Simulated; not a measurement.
# Sr on Ag(111): change of the work function

Aim: the work function of Ag(111) at several coverages of Sr (fcc site), and the dipole that each adsorbate carries.

Method: plane-wave DFT, PBE, built-in PAW, in the first sound run; inputs show where later runs differ.

### Step 1. Set-up

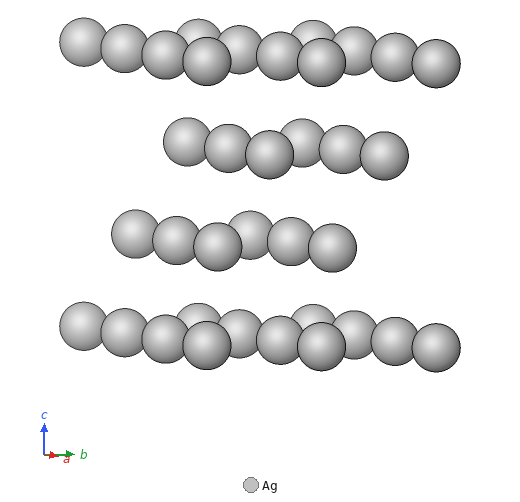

The cell as given, from the side, with the c axis up (silver light grey). 3×2×1 cells are drawn. Some periodic images of atoms are drawn too.

The cell holds 4 atoms: 4 Ag. Cell: a = 2.892 Å, b = 2.892 Å, c = 25.084 Å, α = 90.0°, β = 90.0°, γ = 60.0°. Vacuum lies along c.

### Step 2. The clean slab

The bare slab comes first, as the zero from which every change is counted. The two lowest layers are held at bulk places and the upper ones relax. The dipole correction removes the false field that a one-sided slab makes across the periodic vacuum, so each face gets a flat vacuum level of its own.

input.yaml reads:

```yaml
crystal:
  lattice:
    - [2.8920667351, 0.0, 0.0]
    - [1.4460333675, 2.504603262, 0.0]
    - [0.0, 0.0, 25.084087803]
  atoms:
    - { symbol: Ag, position: [0.0, 0.0, 0.3587931947] }
    - { symbol: Ag, position: [0.3333333333, 0.3333333333, 0.4529310649] }
    - { symbol: Ag, position: [0.6666666667, 0.6666666667, 0.5470689351] }
    - { symbol: Ag, position: [0.0, 0.0, 0.6412068053] }
kpoints:
  mp_grid: { grid: [12, 12, 1] }
hamiltonian:
  xc: pbe
scf:
  occupations: { method: fermi_dirac, width: 0.1 }
  convergence: { dr2_threshold: 1.0e-08 }
efield:
  axis: 3
  dipole_correction: true
  ramp_position: 0.97
  ramp_width: 0.06
relax:
  f_tol: 0.02
  max_steps: 60
  constraints: [{ sites: [0, 1] }]
output:
  write_potential: true
  write_density: true
  volumetric_format: npy
```

Run with:

```bash
$ dft run input.yaml --threads 4 --pin off --max-ram 12288MiB --backend cpu --events-out ev --progress --plain --runs-dir out
```

Numbers of over 12 decimals in the logs are rounded to 6 here.

Output:

```text
Engine: dft, x86_64-unknown-linux-gnu
Pseudopotentials: kind: paw
Pseudopotential: Ag, paw, valence charge 19, recommended cutoff 420 eV (normal), Ag.paw
Functional definition: PBE
  parameter kappa = 0.804
  parameter beta = 0.066725
  exchange = pbe_x(kappa = kappa, mu = beta*pi^2/3)
  correlation = pbe_c(beta = beta)
Crystal: 4 atoms, lattice volume = 181.696 Å³
Basis set: ecut = 420 eV, 3551 PW (Γ), exchange–correlation on 40×40×360 points (8 copies of the dense FFT grid, shifted against one another)
Bands: 46, of which v1, the nominal top of the filled ones, is band 38 counted from 1 (37 counted from 0)
Symmetry: 6 space group operations
k-points: 19 of 144 (time reversal used)
Non-local potential: Ag, projectors of the file, l = 0: 3, l = 1: 2, l = 2: 2, l = 3: 1
PAW form: soft (Blöchl's): semilocal exchange-correlation on the pseudo side does not see the compensation charge
PAW one-centre angular grid: Ag, 590 points (default); XC on 64 Gauss nodes
Initial density: superposition of atomic densities (neutral atoms: chi_scale 0, normalization atom), corrected by the library's trained network
Initial wavefunctions: pseudopotential atomic-orbital guess
Functional: x = pbe(κ = 0.804, μ = 0.219515), c = pbe(β = 0.066725)
SCF iter   1: F=—  HF=-30361.536039 eV  |F-HF|=—  |Δ(HF+E_count)|=         —  Δρ=1.43e-3  dr2=2.13e-2  ethr=1.77e-3  p=0.000 e·Å  D=2.60e-13 V/Å  ΔV_dip=-0.00 eV  dr2_dipole=1.52e-9  V_vac-E_F(+/−)=4.39/4.39 eV  ⟨swp⟩=7.4  Hψ=3672  notcnv=0  defer=12
efield: sawtooth ramp at fractional position 0.9700 (set: `efield.ramp_position`, or a place that a band, a saddle search or an elastic batch's reference lends), width 0.0600; the density the first Hamiltonian is built on has a dipole p = 0.000 e·Å; the dipole correction subtracts the counter field D = 2.60e-13 V/Å, which shifts the + side's vacuum level by -0.00 eV against the − side's; the planar-averaged density in the ramp window peaks in size at 3.3e-6 e/Å³
preconditioner: auto → LDOS  [metal: Δε(μ)=0.132 eV  Ē_g=9.346 eV  σ=0.100 eV  W_gap=0.32  n_scr=18 (ndim 8)  ℏωp=18.3 eV  f_vac=0.583  D(μ)=0.82/eV (n_scr^D=6)  β→1.0]
SCF iter   2: F=—  HF=-30361.540487 eV  |F-HF|=—  |Δ(HF+E_count)|=   4.45e-3  Δρ=1.71e-3  dr2=1.09e-2  ethr=2.80e-5  p=-0.000 e·Å  D=-9.71e-6 V/Å  ΔV_dip=0.00 eV  dr2_dipole=2.65e-10  V_vac-E_F(+/−)=4.43/4.43 eV  ⟨swp⟩=2.2  Hψ=1740  notcnv=0  defer=25
SCF iter   3: F=—  HF=-30361.538903 eV  |F-HF|=—  |Δ(HF+E_count)|=   1.58e-3  Δρ=5.15e-4  dr2=3.95e-4  ethr=1.43e-5  p=-0.000 e·Å  D=-2.42e-6 V/Å  ΔV_dip=0.00 eV  dr2_dipole=6.35e-10  V_vac-E_F(+/−)=4.45/4.45 eV  ⟨swp⟩=2.0  Hψ=1312  notcnv=0  defer=25
SCF iter   4: F=—  HF=-30361.538836 eV  |F-HF|=—  |Δ(HF+E_count)|=   6.70e-5  Δρ=7.08e-5  dr2=1.22e-5  ethr=5.20e-7  p=-0.000 e·Å  D=-1.66e-6 V/Å  ΔV_dip=0.00 eV  dr2_dipole=2.22e-10  V_vac-E_F(+/−)=4.45/4.45 eV  ⟨swp⟩=3.2  Hψ=1672  notcnv=0  defer=25
SCF iter   5: F=—  HF=-30361.538841 eV  |F-HF|=—  |Δ(HF+E_count)|=   4.57e-6  Δρ=2.65e-5  dr2=1.77e-6  ethr=1.60e-8  p=-0.000 e·Å  D=-6.24e-8 V/Å  ΔV_dip=0.00 eV  dr2_dipole=2.13e-12  V_vac-E_F(+/−)=4.45/4.45 eV  ⟨swp⟩=2.6  Hψ=1527  notcnv=0  defer=25
SCF iter   6: F=—  HF=-30361.538866 eV  |F-HF|=—  |Δ(HF+E_count)|=   2.56e-5  Δρ=9.20e-6  dr2=1.40e-7  ethr=2.33e-9  p=0.000 e·Å  D=9.55e-8 V/Å  ΔV_dip=-0.00 eV  dr2_dipole=5.77e-13  V_vac-E_F(+/−)=4.46/4.46 eV  ⟨swp⟩=2.2  Hψ=1219  notcnv=0  defer=25
SCF iter   7: F=—  HF=-30361.538866 eV  |F-HF|=—  |Δ(HF+E_count)|=   3.58e-8  Δρ=3.14e-6  dr2=2.09e-8  ethr=1.84e-10  p=0.000 e·Å  D=3.04e-8 V/Å  ΔV_dip=-0.00 eV  dr2_dipole=6.05e-13  V_vac-E_F(+/−)=4.46/4.46 eV  ⟨swp⟩=2.4  Hψ=1593  notcnv=0  defer=25
SCF iter   8: F=-30361.538866 eV  HF=-30361.538866 eV  |F-HF|=2.71e-9  |Δ(HF+E_count)|=   5.29e-9  Δρ=6.78e-7  dr2=5.64e-10  ethr=1.32e-11  p=-0.000 e·Å  D=-6.97e-9 V/Å  ΔV_dip=0.00 eV  dr2_dipole=1.63e-14  V_vac-E_F(+/−)=4.46/4.46 eV  ⟨swp⟩=8.7  Hψ=5215  notcnv=0
SCF 1 converged in 8 iterations: F = -30361.538866 eV  dr2 = 5.64e-10
  greatest PAW one-centre occupation: 1.000 electrons in one spin orbital (limit 2), on the Ag atom at site 1 (counted from 0), in its partial waves of l = 0
relax step   1: F+E_penalty+E_count = -30361.53886649 eV  Δ(F+E_penalty+E_count) = +0.000e0 eV  max|allowed force component| = 1.394e-1 eV/Å  Δτ_max = 0.0000 Å  (8 SCF iters, accepted)
Initial density: handed on by an earlier stage of this run
Initial wavefunctions: those handed on with the density
iter 1 solved again at ethr=1.65e-5 eV; its pass at ethr=3.10e-3 eV (dr2=1.25e-2 eV) is discarded
SCF iter   1: F=—  HF=-30361.545711 eV  |F-HF|=—  |Δ(HF+E_count)|=         —  Δρ=2.56e-3  dr2=1.12e-2  ethr=1.65e-5  p=-0.000 e·Å  D=-2.73e-8 V/Å  ΔV_dip=0.00 eV  dr2_dipole=8.08e-5  V_vac-E_F(+/−)=4.45/4.45 eV  ⟨swp⟩=2.0  Hψ=3443  notcnv=0  defer=33
efield: sawtooth ramp at fractional position 0.9700 (set: `efield.ramp_position`, or a place that a band, a saddle search or an elastic batch's reference lends), width 0.0600; the density the first Hamiltonian is built on has a dipole p = -0.000 e·Å; the dipole correction subtracts the counter field D = -2.73e-8 V/Å, which shifts the + side's vacuum level by +0.00 eV against the − side's; the planar-averaged density in the ramp window peaks in size at 6.5e-7 e/Å³
preconditioner: auto → LDOS  [metal: Δε(μ)=0.209 eV  Ē_g=9.267 eV  σ=0.100 eV  W_gap=0.48  n_scr=18 (ndim 8)  ℏωp=18.3 eV  f_vac=0.579  D(μ)=0.92/eV (n_scr^D=6)  β→1.0]
SCF iter   2: F=—  HF=-30361.545729 eV  |F-HF|=—  |Δ(HF+E_count)|=   1.82e-5  Δρ=2.20e-3  dr2=1.62e-2  ethr=1.47e-5  p=0.001 e·Å  D=1.26e-3 V/Å  ΔV_dip=-0.03 eV  dr2_dipole=1.53e-3  V_vac-E_F(+/−)=4.40/4.43 eV  ⟨swp⟩=2.1  Hψ=1485  notcnv=0  defer=33
SCF iter   3: F=—  HF=-30361.542237 eV  |F-HF|=—  |Δ(HF+E_count)|=   3.49e-3  Δρ=4.16e-4  dr2=3.20e-4  ethr=1.47e-5  p=-0.002 e·Å  D=-1.87e-3 V/Å  ΔV_dip=0.05 eV  dr2_dipole=4.02e-5  V_vac-E_F(+/−)=4.49/4.44 eV  ⟨swp⟩=2.0  Hψ=1399  notcnv=0  defer=33
SCF iter   4: F=—  HF=-30361.542206 eV  |F-HF|=—  |Δ(HF+E_count)|=   3.17e-5  Δρ=2.30e-4  dr2=1.11e-4  ethr=4.21e-7  p=-0.001 e·Å  D=-1.01e-3 V/Å  ΔV_dip=0.03 eV  dr2_dipole=2.24e-7  V_vac-E_F(+/−)=4.47/4.44 eV  ⟨swp⟩=2.2  Hψ=1528  notcnv=0  defer=33
SCF iter   5: F=—  HF=-30361.542194 eV  |F-HF|=—  |Δ(HF+E_count)|=   1.19e-5  Δρ=3.25e-5  dr2=3.43e-6  ethr=1.46e-7  p=-0.001 e·Å  D=-1.14e-3 V/Å  ΔV_dip=0.03 eV  dr2_dipole=7.57e-7  V_vac-E_F(+/−)=4.47/4.44 eV  ⟨swp⟩=2.0  Hψ=1327  notcnv=0  defer=33
SCF iter   6: F=—  HF=-30361.542212 eV  |F-HF|=—  |Δ(HF+E_count)|=   1.83e-5  Δρ=1.26e-5  dr2=3.00e-7  ethr=4.51e-9  p=-0.001 e·Å  D=-1.17e-3 V/Å  ΔV_dip=0.03 eV  dr2_dipole=8.74e-9  V_vac-E_F(+/−)=4.47/4.44 eV  ⟨swp⟩=2.0  Hψ=1297  notcnv=0  defer=33
SCF iter   7: F=—  HF=-30361.542212 eV  |F-HF|=—  |Δ(HF+E_count)|=   9.44e-8  Δρ=3.85e-6  dr2=3.51e-8  ethr=3.94e-10  p=-0.001 e·Å  D=-1.17e-3 V/Å  ΔV_dip=0.03 eV  dr2_dipole=2.80e-12  V_vac-E_F(+/−)=4.47/4.44 eV  ⟨swp⟩=2.0  Hψ=1501  notcnv=0  defer=33
SCF iter   8: F=-30361.542212 eV  HF=-30361.542212 eV  |F-HF|=2.99e-9  |Δ(HF+E_count)|=   2.52e-8  Δρ=8.95e-7  dr2=1.21e-9  ethr=1.32e-11  p=-0.001 e·Å  D=-1.16e-3 V/Å  ΔV_dip=0.03 eV  dr2_dipole=2.58e-11  V_vac-E_F(+/−)=4.47/4.44 eV  ⟨swp⟩=9.0  Hψ=5307  notcnv=0
SCF 2 converged in 8 iterations: F = -30361.542212 eV  dr2 = 1.21e-9
relax step   2: F+E_penalty+E_count = -30361.54221217 eV  Δ(F+E_penalty+E_count) = -3.346e-3 eV  max|allowed force component| = 5.879e-2 eV/Å  Δτ_max = 0.1208 Å  (8 SCF iters, accepted)
SCF iter   1: F=—  HF=-30361.543996 eV  |F-HF|=—  |Δ(HF+E_count)|=         —  Δρ=9.71e-4  dr2=1.77e-3  ethr=2.01e-5  p=-0.001 e·Å  D=-1.16e-3 V/Å  ΔV_dip=0.03 eV  dr2_dipole=5.25e-5  V_vac-E_F(+/−)=4.48/4.45 eV  ⟨swp⟩=3.8  Hψ=2048  notcnv=0  defer=33
efield: sawtooth ramp at fractional position 0.9700 (set: `efield.ramp_position`, or a place that a band, a saddle search or an elastic batch's reference lends), width 0.0600; the density the first Hamiltonian is built on has a dipole p = -0.001 e·Å; the dipole correction subtracts the counter field D = -1.16e-3 V/Å, which shifts the + side's vacuum level by +0.03 eV against the − side's; the planar-averaged density in the ramp window peaks in size at 7.8e-7 e/Å³
preconditioner: auto → LDOS  [metal: Δε(μ)=0.206 eV  Ē_g=9.288 eV  σ=0.100 eV  W_gap=0.47  n_scr=18 (ndim 8)  ℏωp=18.3 eV  f_vac=0.581  D(μ)=0.89/eV (n_scr^D=6)  β→1.0]
SCF iter   2: F=—  HF=-30361.544014 eV  |F-HF|=—  |Δ(HF+E_count)|=   1.81e-5  Δρ=9.28e-4  dr2=2.53e-3  ethr=2.33e-6  p=-0.002 e·Å  D=-1.70e-3 V/Å  ΔV_dip=0.04 eV  dr2_dipole=3.84e-5  V_vac-E_F(+/−)=4.50/4.46 eV  ⟨swp⟩=2.7  Hψ=1897  notcnv=0  defer=33
SCF iter   3: F=—  HF=-30361.543440 eV  |F-HF|=—  |Δ(HF+E_count)|=   5.74e-4  Δρ=1.90e-4  dr2=6.10e-5  ethr=2.33e-6  p=-0.001 e·Å  D=-6.14e-4 V/Å  ΔV_dip=0.02 eV  dr2_dipole=4.87e-6  V_vac-E_F(+/−)=4.47/4.45 eV  ⟨swp⟩=2.0  Hψ=1396  notcnv=0  defer=33
SCF iter   4: F=—  HF=-30361.543423 eV  |F-HF|=—  |Δ(HF+E_count)|=   1.78e-5  Δρ=8.92e-5  dr2=1.40e-5  ethr=8.03e-8  p=-0.001 e·Å  D=-8.67e-4 V/Å  ΔV_dip=0.02 eV  dr2_dipole=8.59e-9  V_vac-E_F(+/−)=4.47/4.45 eV  ⟨swp⟩=2.5  Hψ=1546  notcnv=0  defer=33
SCF iter   5: F=—  HF=-30361.543428 eV  |F-HF|=—  |Δ(HF+E_count)|=   5.44e-6  Δρ=1.46e-5  dr2=9.75e-7  ethr=1.84e-8  p=-0.001 e·Å  D=-8.27e-4 V/Å  ΔV_dip=0.02 eV  dr2_dipole=2.55e-7  V_vac-E_F(+/−)=4.47/4.45 eV  ⟨swp⟩=2.0  Hψ=1332  notcnv=0  defer=33
SCF iter   6: F=—  HF=-30361.543462 eV  |F-HF|=—  |Δ(HF+E_count)|=   3.41e-5  Δρ=4.76e-6  dr2=6.34e-8  ethr=1.28e-9  p=-0.001 e·Å  D=-8.00e-4 V/Å  ΔV_dip=0.02 eV  dr2_dipole=9.80e-9  V_vac-E_F(+/−)=4.47/4.45 eV  ⟨swp⟩=2.0  Hψ=1200  notcnv=0  defer=33
SCF iter   7: F=—  HF=-30361.543462 eV  |F-HF|=—  |Δ(HF+E_count)|=   2.80e-8  Δρ=1.89e-6  dr2=1.05e-8  ethr=1.32e-11  p=-0.001 e·Å  D=-7.97e-4 V/Å  ΔV_dip=0.02 eV  dr2_dipole=1.63e-11  V_vac-E_F(+/−)=4.47/4.45 eV  ⟨swp⟩=9.1  Hψ=5612  notcnv=0
SCF iter   8: F=-30361.543462 eV  HF=-30361.543462 eV  |F-HF|=9.75e-10  |Δ(HF+E_count)|=   4.10e-9  Δρ=4.65e-7  dr2=2.72e-10  ethr=1.32e-11  p=-0.001 e·Å  D=-7.96e-4 V/Å  ΔV_dip=0.02 eV  dr2_dipole=9.85e-14  V_vac-E_F(+/−)=4.47/4.45 eV  ⟨swp⟩=8.2  Hψ=5047  notcnv=0
SCF 3 converged in 8 iterations: F = -30361.543462 eV  dr2 = 2.72e-10
relax step   3: F+E_penalty+E_count = -30361.54346218 eV  Δ(F+E_penalty+E_count) = -1.250e-3 eV  max|allowed force component| = 3.526e-3 eV/Å  Δτ_max = 0.0437 Å  (8 SCF iters, accepted)
NSCF: frozen V_eff on 19 k-points
the band table was solved once a step of the walk had ended and its energy, with any forces and stress, was formed, with the checks that follow a solve (4634 applications of the Hamiltonian). They found nothing against the state; the energy, forces and stress were not computed again (output.eigenvalues in the input reference)
SCF converged after 8 iterations
Free energy (F): -30361.543462 eV
Harris-Foulkes:  -30361.543462 eV  (|F-HF|=9.75e-10)
Internal energy: -30361.511446 eV  (E = F + TS)
E sigma→0 (E₀):  -30361.527454 eV
Entropy (-TS):   -0.032016 eV (-8.004 meV/atom)
Fermi energy:    3.774940 eV
Dipole field:    D = -0.000797 V/Å  (p = -0.000800 e·Å, saw-weighted, corrected)
Work function:   Φ+ = 4.4694 eV   Φ− = 4.4494 eV
Levels:          The Fermi level and band energies are counted from a zero that moves with the ramp; work functions are not
--- Per-component energies (eV) ---
  E_band       = -1960.547775
  E_kinetic    = 2109.099075
  E_local      = -128020.276693  (includes V_loc(G=0)·N_el)
  E_nonlocal   = 320.756909
  E_hartree    = 63107.808708
  E_xc         = -738.272181
  E_vxc        = -937.843934  (∫ρ·V_xc dr)
  E_paw        = -15609.056264  (= ΣΔE_a)
  E_vpaw       = -1647.903650  (= ΣTr[D̂ρ^β])
  E_aug_tail   = 0.001306  (compensation charges beyond the density's cutoff)
  E_efield     = 0.000000  (sawtooth field / dipole correction)
  E_vefield    = 0.001582  (∫n·V_field dr)
  E_ewald      = 48468.427694
  E_smearing   = -0.032016  (= −TS)
  E_closure    = -0.000000  (closes the sum)
  Σ components = -30361.543462   (vs F -30361.543462, Δ=0.00e0)
--- Forces (eV/Å), atoms counted from 1 ---
  atom   1  Ag    -0.00000000     0.00000000    -0.13252267
  atom   2  Ag     0.00000000    -0.00000000     0.12981904
  atom   3  Ag    -0.00000000    -0.00000000     0.00352622
  atom   4  Ag    -0.00000000     0.00000000    -0.00082127
  max |Σ_I F_I| component: 1.31e-6 eV/Å
--- Band table (eV; the first three rows and the last of 19) ---
  k-point 0: bands = [... 34 lower, 0.3804, 0.4880, 0.4880, 0.7234, 0.7234, 2.7357, 3.9494, 7.7601, ... 4 higher]
  k-point 1: bands = [... 34 lower, 0.3192, 0.4035, 0.4876, 0.7293, 1.0045, 3.0032, 4.3438, 7.8970, ... 4 higher]
  k-point 2: bands = [... 34 lower, 0.1786, 0.4121, 0.4831, 0.7430, 1.5725, 3.6517, 5.3129, 8.3086, ... 4 higher]
  k-point 18: bands = [... 34 lower, 0.6631, 0.6714, 7.1502, 7.3285, 7.3357, 8.0731, 8.0825, 8.4313, ... 4 higher]
--- Relaxed structure (3 steps of the walk, 3 accepted, 0 SCFs on fresh bases) ---
  F+E_penalty+E_count = -30361.54346218 eV   max|allowed force component| = 3.526e-3 eV/Å
  atoms:
    - { symbol: Ag, position: [0.0, 0.0, 0.3587931947] }
    - { symbol: Ag, position: [0.333333, 0.333333, 0.452931] }
    - { symbol: Ag, position: [0.666667, 0.666667, 0.548158] }
    - { symbol: Ag, position: [2.5445411667508047e-18, -1.1400014543183414e-18, 0.644283] }
```

Run time: 19 s. Hardware: 4 threads of Intel Xeon Platinum 8259CL at 2.50GHz (Skylake/Cascade Lake), shared host; peak memory 0.57 GiB; 58 s of CPU time.

Relaxation path:

```csv
step,energy less that of the first step (eV),largest force component (eV/Å)
1,0.0000,0.1394
2,-0.0033,0.0588
3,-0.0046,0.0035
```

Forces are held to the 6 operations that the run works with; a distortion that breaks them can't arise in this run.

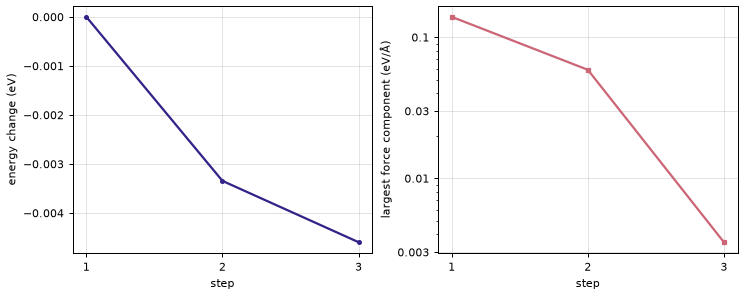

Energy and largest force along the relaxation.

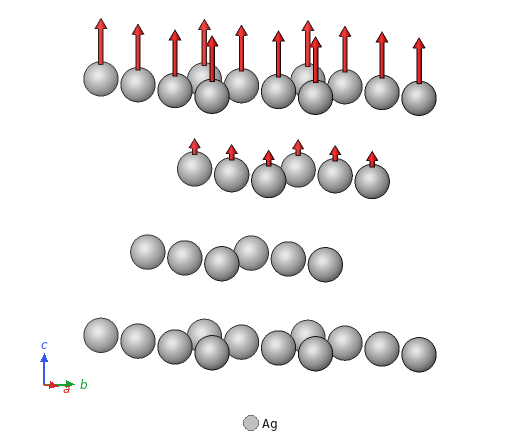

Displacements in the relaxation, exaggerated; the longest in the cell stands for 0.08 Å. 3×2×1 cells are drawn. Some periodic images of atoms are drawn too.

The atoms that moved most (Å):

```csv
atom,dx,dy,dz,length
Ag4,0.000,0.000,0.077,0.077
Ag3,0.000,0.000,0.027,0.027
```

The relaxed structure:

```xyz
4
Lattice="2.8921 0.0000 0.0000 1.4460 2.5046 0.0000 0.0000 0.0000 25.0841" Properties=species:S:1:pos:R:3
Ag    0.0000    0.0000    9.0000
Ag    1.4460    0.8349   11.3614
Ag    2.8921    1.6697   13.7500
Ag    0.0000    0.0000   16.1612
```

Numbers from this step:

* energy at zero smearing: -30361.5275 eV
* work function, upper face: 4.469 eV
* dipole along the normal: -8.00e-4 e·Å

Running mean over 2.361 Å of the planar mean; the ramp of the sawtooth is left out. Table of electron's electrostatic potential energy less the Fermi level by z:

```csv
z (Å),electron's electrostatic potential energy less the Fermi level (eV)
4,4.45
6,4.38
8,-2.25
10,-6.03
12,-5.92
14,-5.97
16,-5.86
18,2.97
20,4.46
22,4.47
```

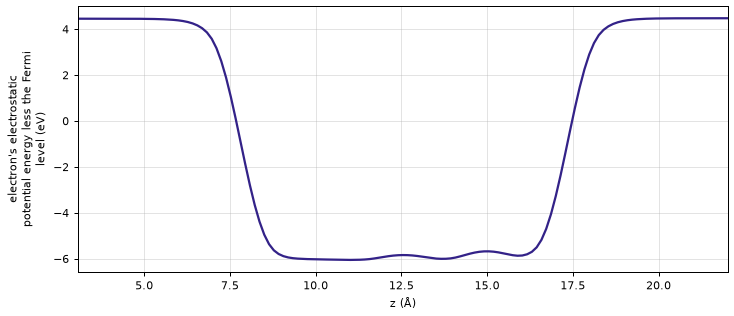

Electron's electrostatic potential energy less the Fermi level, plotted against z.

The relaxation took 3 steps and lowered the energy by 0.0046 eV; the largest force on the free atoms ends at 0.0035 eV/Å.

The work function of the upper face is 4.47 eV.

[end of part 1 of 4]

[Logs are printed without paths, hosts, clocks, repeated set-up lines and the standing remarks that a program may print on its own settings, such as how far it seeks lower states.]

[Hosts, paths, dates, database ids (printed as entryN), source tags and the programs' standing remarks are cut or masked in the printed files.]

[Maps of the electrostatic potential energy from the program leave out the sawtooth potential of an applied field or a dipole correction, so their vacuum need not be flat; planar profiles and work functions include it.]
